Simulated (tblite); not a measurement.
**Frequency calculation of C5H12OSi3**

The run: frequency calculation of C5H12OSi3. Method and program: GFN2-xTB harmonic vibrations, gas phase (tblite 0.8.0).

It belongs to a series of runs on one base structure; here: H on C replaced by COCH3.

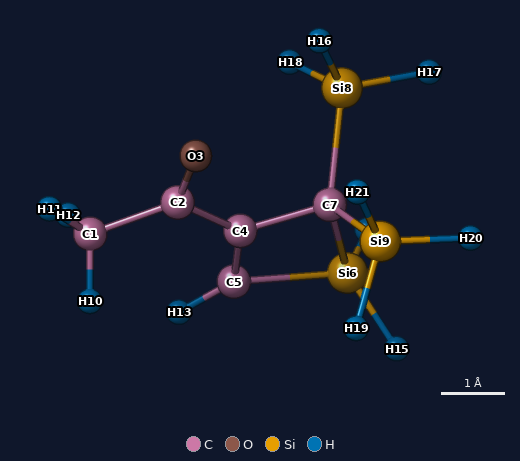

Figure 1. The structure (ball-and-stick view, seen at a tilt; atoms are numbered from 1 in the order of the input). Bond lengths as drawn: C–C 1.35 to 1.51 Å, C–H 1.08 to 1.09 Å, C–O 1.21 Å, C–Si 1.89 to 1.94 Å and H–Si 1.46 to 1.47 Å.

## Input file
```
{"job": {"kind": "ir", "xc": "GFN2-xTB", "basis": "xTB"}, "charge": 0, "multiplicity": 1}
C      2.893769     0.719412     0.244154
C      1.419349     0.728467     0.567738
O      0.954550     1.398788     1.467944
C      0.560448    -0.118877    -0.262880
C      0.859304    -0.931622    -1.297789
Si    -0.933149    -1.461741    -1.551748
C     -0.926219    -0.213917    -0.059926
Si    -1.357520    -0.924592     1.651902
Si    -1.781777     1.462349    -0.342456
H      3.044887     1.047794    -0.782125
H      3.426894     1.380826     0.922142
H      3.282993    -0.292146     0.339542
H      1.830406    -1.118006    -1.727272
H     -1.234110    -2.859806    -1.253485
H     -1.562148    -1.016436    -2.792869
H     -1.197456     0.037008     2.735205
H     -2.750107    -1.383317     1.600005
H     -0.488629    -2.085264     1.896189
H     -1.224312     2.059199    -1.565322
H     -3.208769     1.197495    -0.557903
H     -1.617324     2.391327     0.768482
```

The first line tells a small driver script what to run in tblite; the rest is the geometry in Å.

Machine: 1 CPU thread, shared host.

Command:
```bash
OMP_NUM_THREADS=1 python <driver script> task.json out
```

## The program's output
```
mode    cm-1     km/mol
  1     -37.5      4.70
  2      63.0      0.01
  3     101.0      1.55
  4     117.3      0.94
  5     127.4      0.26
  6     130.5      3.55
  7     131.8      0.10
  8     156.3      1.83
  9     160.6      0.20
 10     220.6      2.74
 11     341.3     12.54
 12     365.1      6.32
 13     370.3      4.47
 14     433.0      2.04
 15     480.2     14.33
 16     482.0     17.23
 17     510.9     20.96
 18     524.6     24.99
 19     524.7     10.47
 20     567.9      9.80
 21     583.9     16.89
 22     601.9    185.85
 23     631.2     27.21
 24     736.3    102.89
 25     748.4    101.89
 26     751.6     23.03
 27     770.2     17.19
 28     781.2     44.63
 29     785.7    678.27
 30     790.8    346.54
 31     790.9    166.45
 32     800.8     99.01
 33     810.2    466.63
 34     902.2    177.37
 35     936.9     52.96
 36     984.0     25.26
 37     984.3     16.70
 38    1078.6    115.42
 39    1148.9    120.90
 40    1271.4     76.72
 41    1362.2     29.84
 42    1456.3      8.75
 43    1459.3      8.86
 44    1568.7     34.39
 45    1707.9    253.83
 46    2196.3    295.76
 47    2203.2    235.02
 48    2221.7     10.22
 49    2234.5    602.48
 50    2271.8    567.28
 51    2283.2    197.65
 52    2310.2      3.65
 53    2321.7    496.63
 54    3024.3     10.36
 55    3030.0      3.42
 56    3051.9     14.64
 57    3069.6     53.49
```

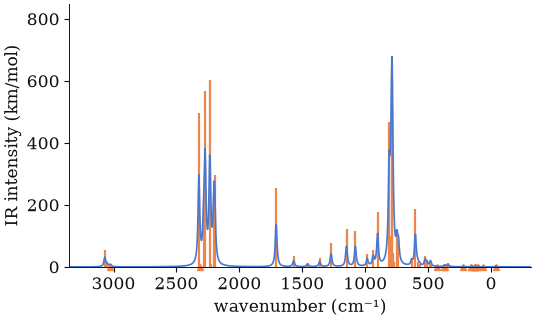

Figure 2. Harmonic infrared spectrum, unscaled: sticks (degenerate modes added up, dark ones marked on the axis) with a Lorentzian envelope of 16 cm⁻¹ full width, scaled to the tallest stick; imaginary modes are drawn at negative wavenumbers. 57 modes from 38i to 3070 cm⁻¹, 1 imaginary beyond 8i (38i cm⁻¹): not a clean minimum; so soft a mode can be a shallow saddle, an incomplete relaxation or noise of the force constants. The strongest line is at 786 cm⁻¹ (678 km/mol).

## Summary

- outcome: converged
- total energy: −707.7012 eV
- zero-point energy: 86.4470 kcal/mol
- wall time: 2.1 s
- peak memory: 0.18 GiB

Hardware used: one thread of Arm Neoverse N1. The machine was shared with other jobs.
